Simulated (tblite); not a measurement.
## Frequency calculation of C$_{3}$H$_{4}$F$_{3}$O

- system: C$_{3}$H$_{4}$F$_{3}$O, multiplicity 2
- method: GFN2-xTB harmonic vibrations, gas phase (tblite 0.8.0)

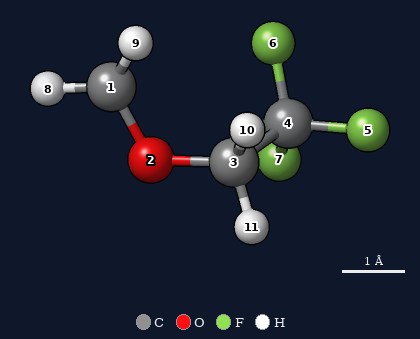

Figure 1. The structure (ball-and-stick view, seen at a tilt; atoms are numbered from 1 in the order of the input).

Input file
```
{"job": {"kind": "ir", "xc": "GFN2-xTB", "basis": "xTB"}, "charge": 0, "multiplicity": 2}
C      1.564655    -0.343952     0.156790
O      0.621100    -0.159220    -0.815252
C     -0.479889     0.619478    -0.477661
C     -1.512809    -0.161032     0.352845
F     -2.581549     0.611232     0.609567
F     -1.029972    -0.556748     1.534476
F     -1.959248    -1.248693    -0.276734
H      2.386777    -0.949631    -0.160131
H      1.643119     0.362035     0.962230
H     -0.200974     1.508490     0.106498
H     -0.970136     0.919690    -1.408415
```

The first line tells a small driver script what to run in tblite; the rest is the geometry in Å.

Launch command:
```bash
OMP_NUM_THREADS=1 python <driver script> task.json out
```

Log
```
mode    cm-1     km/mol
  1      40.1      1.60
  2     104.9      2.62
  3     176.3      3.20
  4     263.9      3.93
  5     291.8      0.40
  6     362.3      5.47
  7     413.0     46.42
  8     445.5      5.55
  9     470.4     10.48
 10     497.5     31.56
 11     605.5     40.74
 12     797.1     14.32
 13     929.5     40.77
 14     991.1     17.73
 15    1062.4    143.08
 16    1073.0    266.45
 17    1143.0    118.39
 18    1164.0    169.34
 19    1216.2     45.72
 20    1270.7     75.22
 21    1296.4     13.36
 22    1358.7     14.35
 23    1414.1      7.06
 24    2897.7     19.95
 25    2981.1      2.07
 26    3111.5     22.00
 27    3203.9      8.70
ZPE 176.936  H(298)-E 199.818  G(298)-E 91.603 kJ/mol  S 362.95 J/(mol K)
```

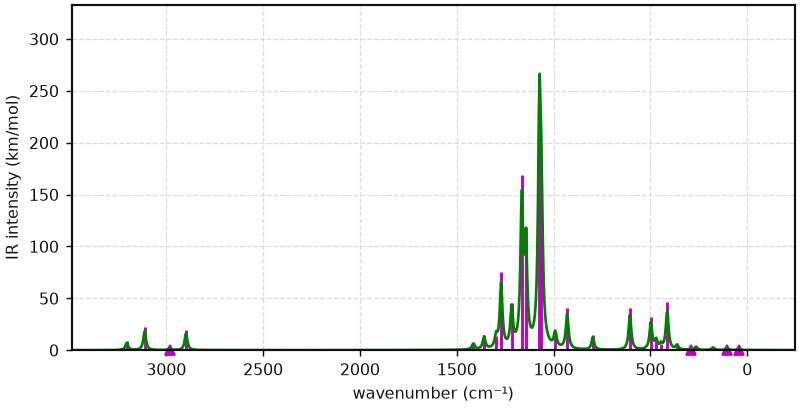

Figure 2. Harmonic infrared spectrum, unscaled: sticks (degenerate modes added up, dark ones marked on the axis) with a Lorentzian envelope of 16 cm⁻¹ full width, scaled to the tallest stick. 27 modes from 40 to 3204 cm⁻¹, none imaginary. The strongest line is at 1073 cm⁻¹ (266 km/mol).

Results in brief

- outcome: converged
- total energy: −724.9774 eV
- zero-point energy: 42.2890 kcal/mol
- hardware: 1 CPU thread, shared host
- peak memory: 0.31 GiB

Cost: the GFN2-xTB harmonic vibrations run behind this (11 atoms in its input) took 0.25 s of wall time on one thread of Arm Neoverse V1. The machine was shared with other jobs.
